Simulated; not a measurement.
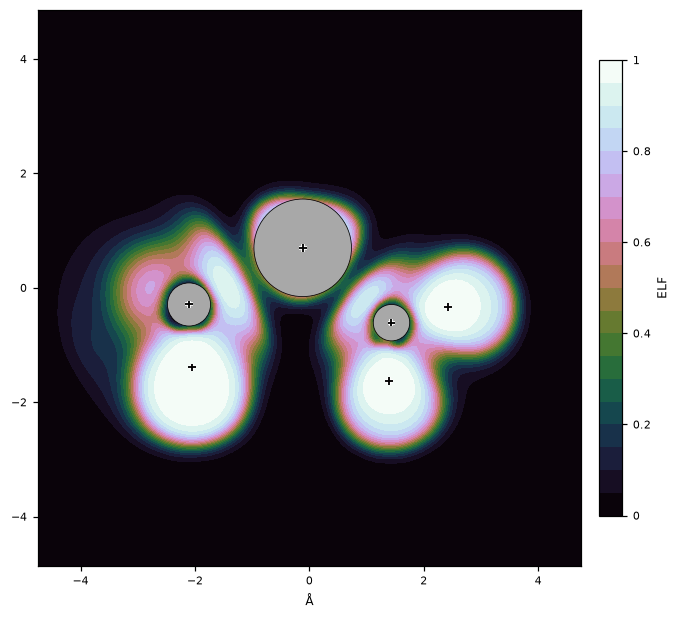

The electron localisation function on a plane through atoms (crosses mark nuclei in the plane; grey discs cover the cores).

Level of theory: isolated molecule in a Gaussian basis; Kohn-Sham density functional theory, functional PBE0.

Candidates:
A. Br2H2O2Ti (SMILES [OH][Ti]([OH])([Br])[Br])
B. C3H7F3GaN (SMILES [CH3][Ga]([NH2])[CH2]C(F)(F)F)
C. C3H11HfN (SMILES [CH3][Hf]([CH3])([CH3])[NH2])

Question: Which system is this?

Answer: Candidate C: C3H11HfN on the plane of atoms H15, N5 and H16, which holds C, Hf, N and H. Hf–N (2.03 Å): the ELF peaks at about 0.90 in the valence shell of N, 0.6 Å from its nucleus, and is about 0.25 at the midpoint. C–Hf (2.22 Å): the ELF peaks at about 0.95 in the valence shell of C, 0.7 Å from its nucleus, and is about 0.45 at the midpoint.

Timing: 3 timed runs behind this (inputs of 7 to 16 atoms) needed 5.1 to 23 s of wall time each, on 2 threads of various Arm Neoverse and Intel Xeon processors. The hosts were shared, so the times are rough. The program was a development build.
